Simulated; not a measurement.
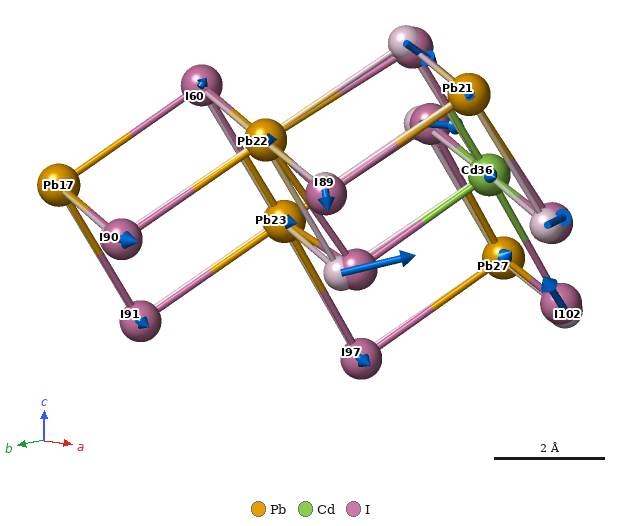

This is a relaxation of a slab of composition Pb$_{32}$Cd$_{4}$I$_{72}$. The starting structure is drawn faded, the final one solid; blue arrows show the displacements, magnified 5 times.

Style: ball-and-stick. Shown: the atoms within 5.8 Å of the atom that moves most (axes of the cell of the calculation, outlined in the plane, without the vacuum (origin shifted)), from a free direction.

All numbers below come from DFT, PBEsol, PAW, plane waves. Set-up: plane-wave cutoff 420 eV; k-point mesh 1 × 1 × 1; no spin polarisation; cell relaxed at fixed c, alpha, beta; force threshold 0.03 eV/Å; at most 80 steps.

Question: Atoms of which element are displaced furthest, and by how much?

Answer: Iodine: up to 0.28 Å, against 0.11 Å for lead.

Question: What happened in the run?

Answer: An I atom moves most relative to the layer's centre: 0.28 Å at 78° to the normal (+c side). By element the largest moves are I 0.28 Å, Pb 0.11 Å, Cd 0.07 Å. In the plane the drawn cell goes a 27.054 → 27.065 Å (0.0 %), b 27.054 → 27.040 Å (−0.1 %). Near-neighbour distances that change, for instance: Cd–I 3.250 → 3.002 Å, Cd–I 3.195 → 2.992 Å, Cd–I 3.159 → 2.996 Å, I–Pb 3.135 → 3.208 Å. Among the angles between lasting bonds that change: Pb–I–Cd 89.4° → 92.8°, Pb–I–Cd 90.7° → 93.2°, Pb–I–Cd 90.5° → 92.9°. After 4 accepted moves (5 points after the start) the energy has fallen by 1.712 eV per cell of the calculation. The largest force component goes from 0.5 to 0.0092 eV/Å. The SCF was repeated once at an unchanged geometry on a basis and grid sized afresh for the cell, which shifted the energy by 0.1 meV per cell of the calculation at most.

Time and hardware: the run behind this (108 atoms in its input) took 44 s on one NVIDIA H100 GPU, with 11 threads of AMD EPYC 7R13. Command: `dft run in.yaml --threads 11 --pin off --max-ram 154850MiB --runs-dir r --events-out ev --progress --plain --backend cuda --devices 0, --max-vram 75GiB`. The host was shared, so the time is rough. The program was a development build.
